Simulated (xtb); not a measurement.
**Run report: C2H4ClNSn, frequency calculation**

C2H4ClNSn, SMILES [CH3][SnH]([Cl])[C]#N, computed with GFN2-xTB (xtb 6.7.1).

The geometry was optimised with GFN2-xTB.

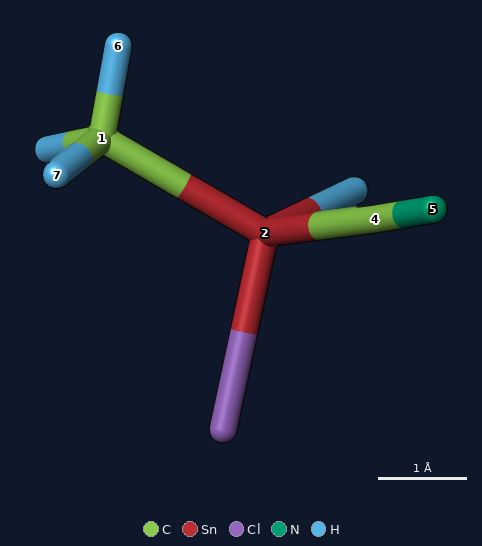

Figure 1. The structure as given in the input (stick view, seen at a tilt; atoms are numbered from 1 in the order of the input). Sticks mark near contacts. Bond lengths as drawn: Cl–Sn 2.30 Å, C–H 1.08 to 1.09 Å, C–N 1.14 Å, C–Sn 2.14 to 2.18 Å and H–Sn 1.72 Å.

Key numbers

```csv
quantity,value
outcome,converged
electrons treated,28
total energy,−15.844662 hartree
dispersion energy,−0.005959 hartree
basis functions,36
HOMO,−11.58 eV
LUMO,−7.22 eV
zero-point energy,0.049119 hartree
dipole moment,4.35 D
"wavenumbers, lowest and highest",72 and 3054 cm⁻¹
hardware,"1 thread of Intel Xeon @ 2.50GHz (Skylake/Cascade Lake), 189 GiB of memory available, shared host"
wall time,0.55 s
peak memory,0.073 GiB
```

Notes

Settings chosen away from the usual ones: method = gfn2-xtb; task = frequencies; x = {"hess_step": 0.002}; geo = {"prev": "A"}.

The input (input.xyz)
```
9
start
C     -1.26972    -0.76585     0.36340
Sn     0.61787    -0.08796    -0.48961
Cl     2.32232    -1.36122     0.39633
C      1.04700     1.93183     0.05697
N      1.25084     3.01856     0.34526
H     -2.09175    -0.15382     0.01232
H     -1.20184    -0.70029     1.44459
H     -1.43201    -1.79813     0.07360
H      0.75729    -0.08310    -2.20286
```

File .CHRG
```
0
```

File .UHF
```
0
```

File input.inp
```
$hess
   step=0.002
$end
```

Launch command:
```bash
xtb input.xyz --hess --input input.inp --gfn 2 > input.out 2> xtb.err
```

The program's output
```
* xtb version 6.7.1
   ID    Z sym.   atoms
    1    6 C      1, 4
    2   50 Sn     2
    3   17 Cl     3
    4    7 N      5
    5    1 H      6-9

           -------------------------------------------------
          |                Calculation Setup                |
           -------------------------------------------------

          program call               : xtb input.xyz --hess --input input.inp --gfn 2
          coordinate file            : input.xyz
          omp threads                :                     1

           -------------------------------------------------
          |                 G F N 2 - x T B                 |
           -------------------------------------------------

      * Hamiltonian:
        H0-scaling (s, p, d)           1.850000    2.230000    2.230000
        zeta-weighting                 0.500000
      * Dispersion:
        s8                             2.700000
        a1                             0.520000
        a2                             5.000000
        s9                             5.000000
      * Repulsion:
        kExp                           1.500000    1.000000
        rExp                           1.000000
      * Coulomb:
        alpha                          2.000000
        third order                    shell-resolved
        anisotropic                    true
        a3                             3.000000
        a5                             4.000000
        cn-shift                       1.200000
        cn-exp                         4.000000
        max-rad                        5.000000

          ...................................................
          :                      SETUP                      :
          :.................................................:
          :  # basis functions                  36          :
          :  # atomic orbitals                  34          :
          :  # shells                           16          :
          :  # electrons                        28          :
          :  max. iterations                   250          :
          :  Hamiltonian                  GFN2-xTB          :
          :  restarted?                      false          :
          :  GBSA solvation                  false          :
          :  PC potential                    false          :
          :  electronic temp.          300.0000000     K    :
          :  accuracy                    1.0000000          :
          :  -> integral cutoff          0.2500000E+02      :
          :  -> integral neglect         0.1000000E-07      :
          :  -> SCF convergence          0.1000000E-05 Eh   :
          :  -> wf. convergence          0.1000000E-03 e    :
          :  Broyden damping             0.4000000          :
          :  net charge                          0          :
          :  unpaired electrons                  0          :
          ...................................................

 iter      E             dE          RMSdq      gap      omega  full diag
   1    -15.1301756 -0.151302E+02  0.103E+01    3.37       0.0  T
   2    -14.7413851  0.388790E+00  0.180E+01    4.66       1.0  T
   3    -15.8559959 -0.111461E+01  0.864E+00    4.66       1.0  T
   4    -15.9705950 -0.114599E+00  0.456E+00    4.41       1.0  T
   5    -16.0133407 -0.427458E-01  0.107E+00    4.34       1.0  T
   6    -16.0107791  0.256162E-02  0.111E+00    4.33       1.0  T
   7    -16.0132685 -0.248936E-02  0.471E-01    4.32       1.0  T
   8    -16.0143840 -0.111548E-02  0.111E-01    4.36       1.0  T
   9    -16.0144036 -0.196696E-04  0.982E-02    4.35       1.0  T
  10    -16.0143992  0.441993E-05  0.938E-02    4.36       1.0  T
  11    -16.0144118 -0.125477E-04  0.501E-02    4.36       1.0  T
  12    -16.0144162 -0.443639E-05  0.325E-02    4.36       1.0  T
  13    -16.0144181 -0.185205E-05  0.538E-03    4.36       6.2  T
  14    -16.0144181 -0.272079E-07  0.485E-03    4.36       6.9  T
  15    -16.0144181 -0.116061E-07  0.147E-03    4.36      22.6  T
  16    -16.0144181 -0.289797E-08  0.115E-03    4.36      28.9  T
  17    -16.0144181 -0.148236E-08  0.213E-04    4.36     156.3  T
  18    -16.0144181  0.443496E-09  0.589E-04    4.36      56.6  T

   *** convergence criteria satisfied after 18 iterations ***

         #    Occupation            Energy/Eh            Energy/eV
      -------------------------------------------------------------
         1        2.0000           -1.0561205             -28.7385
       ...           ...                  ...                  ...
         8        2.0000           -0.5005936             -13.6218
         9        2.0000           -0.5002270             -13.6119
        10        2.0000           -0.4650602             -12.6549
        11        2.0000           -0.4586085             -12.4794
        12        2.0000           -0.4438047             -12.0765
        13        2.0000           -0.4343530             -11.8193
        14        2.0000           -0.4255994             -11.5811 (HOMO)
        15                         -0.2654413              -7.2230 (LUMO)
        16                         -0.2472721              -6.7286
        17                         -0.2462455              -6.7007
        18                         -0.1395719              -3.7979
        19                         -0.1213235              -3.3014
       ...                                ...                  ...
        34                          0.9626875              26.1961
      -------------------------------------------------------------
                  HL-Gap            0.1601581 Eh            4.3581 eV
             Fermi-level           -0.3455203 Eh           -9.4021 eV

 SCC (total)                   0 d,  0 h,  0 min,  0.016 sec
 SCC setup                      ...        0 min,  0.000 sec (  0.659%)
 Dispersion                     ...        0 min,  0.000 sec (  0.380%)
 classical contributions        ...        0 min,  0.000 sec (  0.106%)
 integral evaluation            ...        0 min,  0.001 sec (  9.193%)
 iterations                     ...        0 min,  0.010 sec ( 63.674%)
 molecular gradient             ...        0 min,  0.004 sec ( 24.305%)
 printout                       ...        0 min,  0.000 sec (  1.487%)

         :::::::::::::::::::::::::::::::::::::::::::::::::::::
         ::                     SUMMARY                     ::
         :::::::::::::::::::::::::::::::::::::::::::::::::::::
         :: total energy             -15.844662179593 Eh    ::
         :: gradient norm              0.000027496800 Eh/a0 ::
         :: HOMO-LUMO gap              4.358124636588 eV    ::
         ::.................................................::
         :: SCC energy               -16.014402936593 Eh    ::
         :: -> isotropic ES            0.008026400066 Eh    ::
         :: -> anisotropic ES          0.002051428246 Eh    ::
         :: -> anisotropic XC          0.018653192118 Eh    ::
         :: -> dispersion             -0.005958819195 Eh    ::
         :: repulsion energy           0.169740757000 Eh    ::
         :: add. restraining           0.000000000000 Eh    ::
         :: total charge              -0.000000000000 e     ::
         :::::::::::::::::::::::::::::::::::::::::::::::::::::

           -------------------------------------------------
          |                Numerical Hessian                |
           -------------------------------------------------
step length          :   0.00200
SCC accuracy         :   0.30000
Hessian scale factor :   1.00000
frozen atoms in %    :   0.00000    0
RMS gradient         :   0.00003
estimated CPU  time      0.01 min

writing file <hessian>.

 projected vibrational frequencies (cm⁻¹)
eigval :       -0.00    -0.00    -0.00     0.00     0.00     0.00
eigval :       71.83    73.74    91.39   109.19   267.29   284.18
eigval :      312.24   373.39   464.08   483.76   523.54   740.57
eigval :      749.81  1241.79  1423.04  1424.25  1473.41  2332.40
eigval :     3026.36  3040.00  3054.34
           -------------------------------------------------
          |                Property Printout                |
           -------------------------------------------------

    * Orbital Energies and Occupations

         #    Occupation            Energy/Eh            Energy/eV
      -------------------------------------------------------------
         1        2.0000           -1.0561197             -28.7385
         2        2.0000           -0.8103554             -22.0509
         3        2.0000           -0.6577156             -17.8974
         4        2.0000           -0.6156547             -16.7528
         5        2.0000           -0.5206741             -14.1683
         6        2.0000           -0.5125305             -13.9467
         7        2.0000           -0.5096099             -13.8672
         8        2.0000           -0.5005936             -13.6218
         9        2.0000           -0.5002270             -13.6119
        10        2.0000           -0.4650611             -12.6550
        11        2.0000           -0.4586084             -12.4794
        12        2.0000           -0.4438040             -12.0765
        13        2.0000           -0.4343526             -11.8193
        14        2.0000           -0.4255994             -11.5811 (HOMO)
        15                         -0.2654420              -7.2230 (LUMO)
        16                         -0.2472727              -6.7286
        17                         -0.2462463              -6.7007
        18                         -0.1395746              -3.7980
        19                         -0.1213258              -3.3014
        20                         -0.0820140              -2.2317
        21                         -0.0257222              -0.6999
        22                         -0.0126088              -0.3431
        23                          0.0197133               0.5364
        24                          0.0198874               0.5412
        25                          0.0232268               0.6320
       ...                                ...                  ...
        34                          0.9626873              26.1961
      -------------------------------------------------------------
                  HL-Gap            0.1601573 Eh            4.3581 eV
             Fermi-level           -0.3455207 Eh           -9.4021 eV

     #   Z          covCN         q      C6AA      α(0)
     1   6 C        3.651    -0.131    23.374     6.944
     2  50 Sn       3.494     0.246   324.844    33.024
     3  17 Cl       0.809    -0.196   105.206    15.691
     4   6 C        1.793     0.043    30.116     8.869
     5   7 N        0.914    -0.166    24.567     7.167
     6   1 H        0.926     0.061     2.182     2.310
     7   1 H        0.926     0.069     2.096     2.264
     8   1 H        0.926     0.063     2.161     2.299
     9   1 H        0.922     0.010     2.892     2.659

 Mol. C6AA /au·bohr⁶  :       2446.176558
 Mol. C8AA /au·bohr⁸  :     134470.942893
 Mol. α(0) /au        :         81.226706

Wiberg/Mayer (AO) data.
largest (>0.10) Wiberg bond orders for each atom

 ---------------------------------------------------------------------------
     #   Z sym  total        # sym  WBO       # sym  WBO       # sym  WBO
 ---------------------------------------------------------------------------
     1   6 C    3.990 --     6 H    0.978     8 H    0.975     7 H    0.970
                             2 Sn   0.680     9 H    0.142     3 Cl   0.105
                             4 C    0.103
     2  50 Sn   3.115 --     3 Cl   0.977     1 C    0.680     4 C    0.671
                             9 H    0.661
     3  17 Cl   1.262 --     2 Sn   0.977     1 C    0.105
     4   6 C    3.855 --     5 N    2.933     2 Sn   0.671     1 C    0.103
     5   7 N    3.100 --     4 C    2.933
     6   1 H    0.996 --     1 C    0.978
     7   1 H    0.995 --     1 C    0.970
     8   1 H    0.995 --     1 C    0.975
     9   1 H    1.000 --     2 Sn   0.661     1 C    0.142
 ---------------------------------------------------------------------------
Molecule has no symmetry elements
It seems to be the C1 point group

Topologies differ in total number of bonds
Writing topology from bond orders to xtbtopo.mol

molecular dipole:
                 x           y           z       tot (Debye)
 q only:       -1.121      -0.462      -0.411
   full:       -1.345      -1.006      -0.323       4.347
molecular quadrupole (traceless):
                xx          xy          yy          xz          yz          zz
 q only:       -0.714       0.960      -4.280      -2.184      -0.491       4.994
  q+dip:        0.479      -1.028      -6.617      -1.647      -0.848       6.138
   full:        1.976      -1.163      -8.116      -2.012      -1.186       6.140

           -------------------------------------------------
          |               Frequency Printout                |
           -------------------------------------------------
 projected vibrational frequencies (cm⁻¹)
eigval :       -0.00    -0.00    -0.00     0.00     0.00     0.00
eigval :       71.83    73.74    91.39   109.19   267.29   284.18
eigval :      312.24   373.39   464.08   483.76   523.54   740.57
eigval :      749.81  1241.79  1423.04  1424.25  1473.41  2332.40
eigval :     3026.36  3040.00  3054.34
 reduced masses (amu)
   1: 34.26   2: 37.38   3: 56.34   4: 67.79   5: 38.10   6: 82.68   7:  1.56   8: 32.30
   9: 32.20  10: 31.17  11: 13.70  12: 13.63  13: 47.15  14: 34.56  15:  9.58  16: 18.79
  17:  4.37  18:  3.34  19:  3.43  20:  2.65  21:  1.68  22:  1.70  23:  2.19  24: 12.90
  25:  1.43  26:  1.87  27:  1.92
 IR intensities (km·mol⁻¹)
   1:  0.88   2:  1.99   3:  0.29   4:  0.13   5:  2.72   6:  0.05   7:  0.19   8:  6.79
   9:  4.99  10:  2.48  11:  4.13  12:  0.08  13: 25.84  14: 27.53  15: 46.32  16:150.82
  17:128.58  18: 93.85  19: 78.79  20: 13.56  21:  2.55  22:  3.46  23:487.96  24: 96.48
  25: 11.23  26: 10.83  27: 14.03
 Raman intensities (Ä⁴*amu⁻¹)
   1:  0.00   2:  0.00   3:  0.00   4:  0.00   5:  0.00   6:  0.00   7:  0.00   8:  0.00
   9:  0.00  10:  0.00  11:  0.00  12:  0.00  13:  0.00  14:  0.00  15:  0.00  16:  0.00
  17:  0.00  18:  0.00  19:  0.00  20:  0.00  21:  0.00  22:  0.00  23:  0.00  24:  0.00
  25:  0.00  26:  0.00  27:  0.00
 output can be read by thermo (or use thermo option).
 writing <g98.out> molden fake output.
 recommended (thermochemical) frequency scaling factor: 1.0
           -------------------------------------------------
          |             Thermodynamic Functions             |
           -------------------------------------------------

c1  symmetry found (for desy threshold:  0.10E+00) used in thermo

          ...................................................
          :                      SETUP                      :
          :.................................................:
          :  # frequencies                          21      :
          :  # imaginary freq.                       0      :
          :  linear?                             false      :
          :  only rotor calc.                    false      :
          :  symmetry                               c1      :
          :  rotational number                       1      :
          :  scaling factor                  1.0000000      :
          :  rotor cutoff                   50.0000000 cm⁻¹ :
          :  imag. cutoff                  -20.0000000 cm⁻¹ :
          :.................................................:

    mode    ω/cm⁻¹     T·S(HO)/kcal·mol⁻¹    T·S(FR)/kcal·mol⁻¹   T·S(vib)
   ------------------------------------------------------------------------
       1     71.83    -1.22316 ( 80.99%)    -0.94898 ( 19.01%)    -1.17103
       2     73.74    -1.20780 ( 82.55%)    -0.94123 ( 17.45%)    -1.16128
       3     91.39    -1.08231 ( 91.78%)    -0.87770 (  8.22%)    -1.06549
       4    109.19    -0.97891 ( 95.79%)    -0.82501 (  4.21%)    -0.97242
       5    267.29    -0.48111 ( 99.88%)    -0.55989 (  0.12%)    -0.48121
       6    284.18    -0.44972 ( 99.90%)    -0.54174 (  0.10%)    -0.44980
   ------------------------------------------------------------------------

   temp. (K)  partition function   enthalpy   heat capacity  entropy
                                   cal/mol     cal/K/mol   cal/K/mol   J/K/mol
 298.15  VIB   318.                 3519.993     19.733     22.849
         ROT  0.364E+06              888.752      2.981     28.429
         INT  0.116E+09             4408.745     22.714     51.278
         TR   0.266E+28             1481.254      4.968     41.708
         TOT                        5889.9993    27.6822    92.9861   389.0539

       T/K    H(0)-H(T)+PV         H(T)/Eh          T*S/Eh         G(T)/Eh
   ------------------------------------------------------------------------
    298.15    0.938631E-02    0.585050E-01    0.441807E-01    0.143243E-01
   ------------------------------------------------------------------------

         :::::::::::::::::::::::::::::::::::::::::::::::::::::
         ::                  THERMODYNAMIC                  ::
         :::::::::::::::::::::::::::::::::::::::::::::::::::::
         :: total free energy         -15.830337873207 Eh   ::
         ::.................................................::
         :: total energy              -15.844662180091 Eh   ::
         :: zero point energy           0.049118703491 Eh   ::
         :: G(RRHO) w/o ZPVE           -0.034794396608 Eh   ::
         :: G(RRHO) contrib.            0.014324306883 Eh   ::
         :::::::::::::::::::::::::::::::::::::::::::::::::::::

           -------------------------------------------------
          | TOTAL ENERGY              -15.844662180091 Eh   |
          | TOTAL ENTHALPY            -15.786157165307 Eh   |
          | TOTAL FREE ENERGY         -15.830337873207 Eh   |
          | GRADIENT NORM               0.000027390436 Eh/α |
          | HOMO-LUMO GAP               4.358103207363 eV   |
           -------------------------------------------------

------------------------------------------------------------------------
------------------------------------------------------------------------
 total:
 *  cpu-time:     0 d,  0 h,  0 min,  0.512 sec
 * ratio c/w:     0.995 speedup
 SCF:
 *  cpu-time:     0 d,  0 h,  0 min,  0.014 sec
 * ratio c/w:     0.882 speedup
 analytical hessian:
 *  cpu-time:     0 d,  0 h,  0 min,  0.481 sec
 * ratio c/w:     0.999 speedup
```

Standard error
```
normal termination of xtb
```

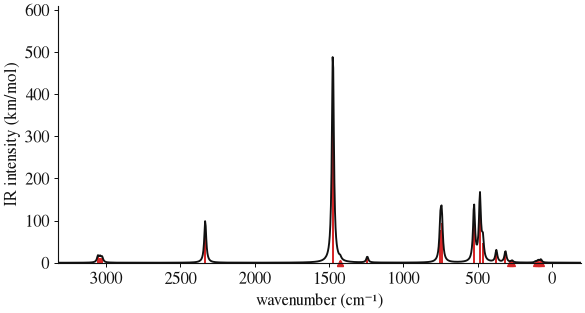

Figure 2. Harmonic infrared spectrum, unscaled: sticks (degenerate modes added up, dark ones marked on the axis) with a Lorentzian envelope of 16 cm⁻¹ full width, scaled to the tallest stick. 21 modes from 72 to 3054 cm⁻¹, none imaginary. The strongest line is at 1473 cm⁻¹ (488 km/mol).
